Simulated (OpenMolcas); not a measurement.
# Two attempts at BSiH3O (SMILES B1O[SiH2]1)

Wanted: the energy of BSiH3O, FNO-MP2/6-311++G(3df,3pd) (RICD fitting, virtual fraction 0.8).

Program for the calculation: OpenMolcas 26.06.

7 further runs of the same task are left out: 7 set aside as unsound or not needed.

## 1. Starting point

BSiH3O has 6 atoms, charge 0, and is taken as a singlet. As SMILES, `B1O[SiH2]1`. The coordinates come from a GFN2-xTB relaxation.

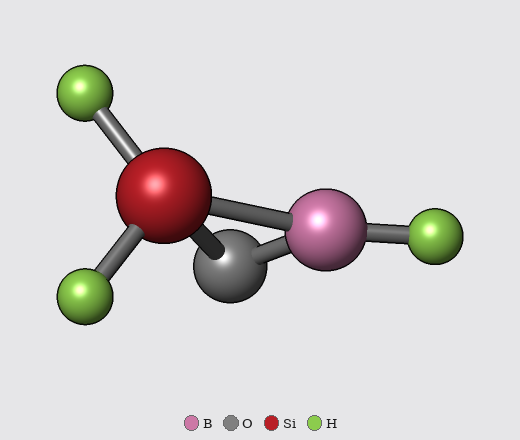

Viewed from a chosen angle; boron pink, oxygen grey, silicon red, hydrogen green.

## 2. First attempt

struct.xyz reads:

```xyz
6

B     -0.931290    -0.517230    -0.381600
O      0.186380    -1.084170     0.032430
Si     0.396350     0.693030     0.184260
H     -1.924340    -0.948520    -0.794300
H      1.569850     0.973430    -0.637170
H      0.703040     0.883460     1.596380
```

job.inp reads:

```
&GATEWAY
 BasLib=$CurrDir
 Coord=struct.xyz
 Basis=6-311ppG3df3pd
 Group=NoSym
 RICD

&SEWARD

&SCF
 PrOrbitals=1 1
 Functional=PBE

&MBPT2
 FNOMP2=0.8
 DoMP2
 Frozen=7
```

The run is started by

```bash
$ export MOLCAS_MEM=1860
$ pymolcas job.inp > job.log
```

Output:

```text
--- Start Module: gateway ---

                                              &GATEWAY

                       available to each process: 1.9 GB of memory, 1 thread

 Basis Set     1 Label: B.6-311PPG3DF3PD
 Basis set is read from library:.
 basistype.tbl is not found

 Basis Set     2 Label: O.6-311PPG3DF3PD
 Basis set is read from library:.
 basistype.tbl is not found

 Basis Set     3 Label: SI.6-311PPG3DF3PD
 Basis set is read from library:.
 basistype.tbl is not found

 Basis Set     4 Label: H.6-311PPG3DF3PD
 Basis set is read from library:.
 basistype.tbl is not found

++    Symmetry information:
      ---------------------

                    Character Table for C1

                             E
                    a        1  x, y, xy, Rz, z, xz, Ry, yz, Rx, I
--

++    Basis set information:
      ----------------------

      Basis set label: B.6-311PPG3DF3PD.........

[... 123 lines left out ...]
                   Integrals are discarded if absolute value <: 1.00E-14
                   Integral cutoff threshold is set to       <: 1.00E-16

            Nuclear Potential Energy             91.06916940 au

      Basis set specifications :
      Symmetry species         a
      Basis functions          179

--- Stop Module: seward /rc=_RC_ALL_IS_WELL_ ---
--- Module seward spent 4 seconds ---

--- Start Module: scf ---

                                                &SCF

                       available to each process: 1.9 GB of memory, 1 thread

 Unidentified key word:Functional
 >>>>> Input file for module SCF  <<<<<
PrOrbitals
1 1
 ******   Error  *******
Functional

 ###############################################################################
 ###    ERROR: Error in FindErrorLine                                        ###
 ###############################################################################
--- Stop Module: scf /rc=_RC_INPUT_ERROR_ ---

.####################.
.# User input error #.
.####################.

    Timing: Wall=5.26 User=4.87 System=0.34
```

It took 5.7 s on 1 thread of Arm Neoverse V2, shared host.

## 3. Reading the log

The program broke off before the end.

The log says `ERROR: Error in FindErrorLine`. The cause is that the input text is malformed or holds a word that the program doesn't know (`Functional=PBE`).

## 4. Try two

struct.xyz is that of step 2.

job.inp reads:

```
* BH3OSi FNO-MP2

&GATEWAY
  BasLib = $CurrDir
  Coord = struct.xyz
  Basis = 6-311ppG3df3pd
  Group = NoSym
  RICD

&SEWARD

&SCF
  PrOrbitals = 1 2

&MBPT2
  FNOMP2 = 0.8
  DoMP2
  Frozen = 7
```

The basis set 6-311++G(3df,3pd) is read from a file made from the Basis Set Exchange's data (not shown).

The run is started by

```bash
$ export MOLCAS_MEM=1860
$ pymolcas job.inp > job.log
```

Output:

```text
--- Start Module: gateway ---
[...]
--- Stop Module: gateway /rc=_RC_ALL_IS_WELL_ ---
[...]
      Basis functions          179
[...]
--- Start Module: scf ---
[...]
       Convergence after  12 Iterations
[...]
::    Total SCF energy                               -390.2727552124
[...]
      Total spin, S                                     0.0000000000
[...]
      Total electronic charge=   30.000000
      Total            charge=   -0.000000
[...]
      Dipole Moment (debye):
      Origin of the operator (angstrom)=    0.0719   -0.0471    0.0283
                   X= -4.6563E-01               Y=  1.8313E+00               Z= -1.0241E-01           Total=  1.8923E+00
      Quadrupole Moment (debye*angstrom):
[...]
--- Stop Module: scf /rc=_RC_ALL_IS_WELL_ ---
[...]
--- Start Module: mbpt2 ---
[...]
WARNING!
Default frozen orbitals as non valence orbitals is overwritten by user input.
Default values:   4
[...]
       Reference weight ( Cref**2 )         =        0.86955
::    Total MBPT2 energy                             -390.7300155660
[...]
--- Stop Module: mbpt2 /rc=_RC_ALL_IS_WELL_ ---
[...]
```

Run time: 16 s. Hardware: 1 thread of Arm Neoverse V2, shared host.

## 5. Results

At FNO-MP2/6-311++G(3df,3pd) (RICD fitting, virtual fraction 0.8):

```
                                   quantity          value
                               total energy  -390.73002 Eh
         dipole moment (mean-field density)         1.89 D
        HOMO energy (Hartree–Fock orbitals)       -9.94 eV
        LUMO energy (Hartree–Fock orbitals)        1.22 eV
      HOMO–LUMO gap (Hartree–Fock orbitals)       11.16 eV
correlation energy (7 core orbitals frozen)     -457.3 mEh
```

What this shows: Mulliken charges of the mean-field density run from -0.63 on O2 to +0.78 on Si3; in a basis this large or diffuse they mean little.
